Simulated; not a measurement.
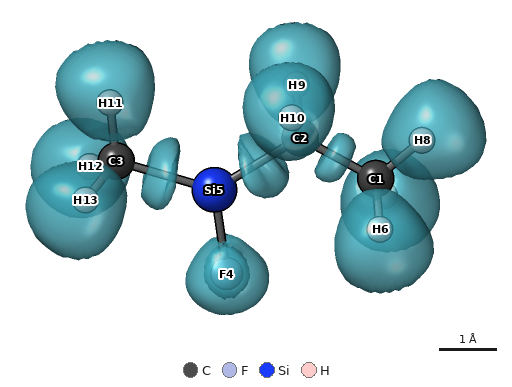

C$_{3}$H$_{8}$FSi (SMILES CC[Si+](C)F) (charge +1). Isosurface of the ELF at 0.8 (cyan), seen at a tilt. Only the valence region is drawn (cores and ρ < 0.01 e/Å³ removed).

Geometry: r2SCAN-D4/def2-SVP.

The calculation used isolated molecule in a Gaussian basis; Kohn-Sham density functional theory, functional PBE0.

```yaml
atoms:
  - { symbol: C, position_ang: [0.2539, 1.0036, -3.3489] }
  - { symbol: C, position_ang: [0.5894, 0.7101, -1.8809] }
  - { symbol: C, position_ang: [0.0868, -1.4940, 0.5152] }
  - { symbol: F, position_ang: [-0.9852, -1.7015, -2.1281] }
  - { symbol: Si, position_ang: [-0.0928, -0.8160, -1.1572] }
  - { symbol: H, position_ang: [0.6273, 0.2160, -4.0182] }
  - { symbol: H, position_ang: [-0.8286, 1.1064, -3.5075] }
  - { symbol: H, position_ang: [0.7292, 1.9495, -3.6431] }
  - { symbol: H, position_ang: [0.2617, 1.5235, -1.1974] }
  - { symbol: H, position_ang: [1.6842, 0.6524, -1.6961] }
  - { symbol: H, position_ang: [0.7049, -0.8532, 1.1619] }
  - { symbol: H, position_ang: [-0.9130, -1.6241, 0.9690] }
  - { symbol: H, position_ang: [0.5360, -2.5026, 0.4561] }
```

### Where are the electrons localised?

At this value the surface marks out one region between bonded C–C atoms (shared pairs), two regions between bonded C–Si atoms (shared pairs), eight regions around hydrogen nuclei and one region wrapped around F (its lone pairs, merged into a ring or cap).

Values along some short contacts:
C–C (1.53 Å): the ELF peaks at about 0.95 between the atoms, as expected for localised, covalent bonding. Si–F (1.59 Å): the ELF peaks at about 0.85 in the valence shell of F, 0.6 Å from its nucleus, and is about 0.45 at the midpoint.

Time and hardware: the run behind this (13 atoms in its input) took 5.7 s of wall time on 2 threads of Arm Neoverse V1. Launch command: `dft run input.yaml --threads 2 --pin off --max-ram 4350MiB --events-out events.jsonl --progress --plain --runs-dir runs`. The host was shared, so the time is rough. The program was a development build.
